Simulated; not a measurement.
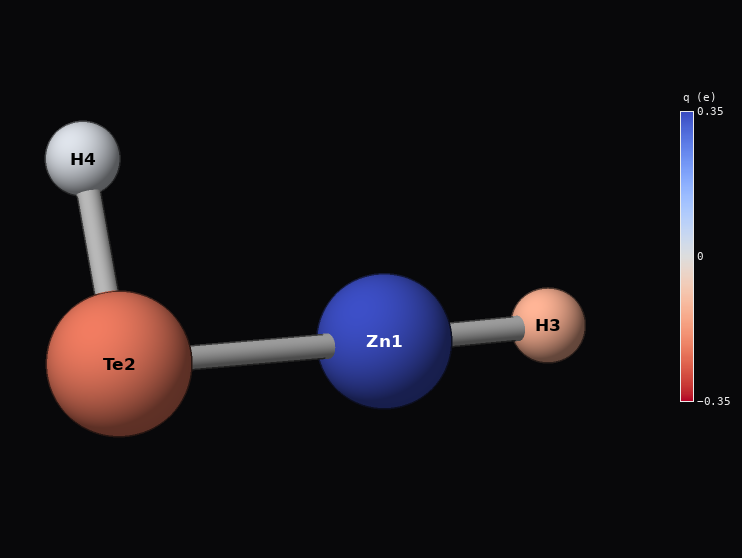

Atoms are coloured by their Mulliken charges. Computed geometry: PBE-D4/def2-SVP optimisation. No frequency run is at hand to confirm it as a minimum. Level of theory: RKS PBE-D4/def2-SVP, core potentials on Te.

List the Mulliken charges.

| atom | value (e) |
| --- | --- |
| Zn1 | 0.35 |
| Te2 | −0.23 |
| H3 | −0.14 |
| H4 | 0.02 |

Mulliken values depend strongly on the basis set and can even reverse the polarity of a bond.

The run behind this (4 atoms in its input) took 9 s of wall time on 2 threads of Intel Xeon 6975P-C. The host was shared, and the program was a development build.
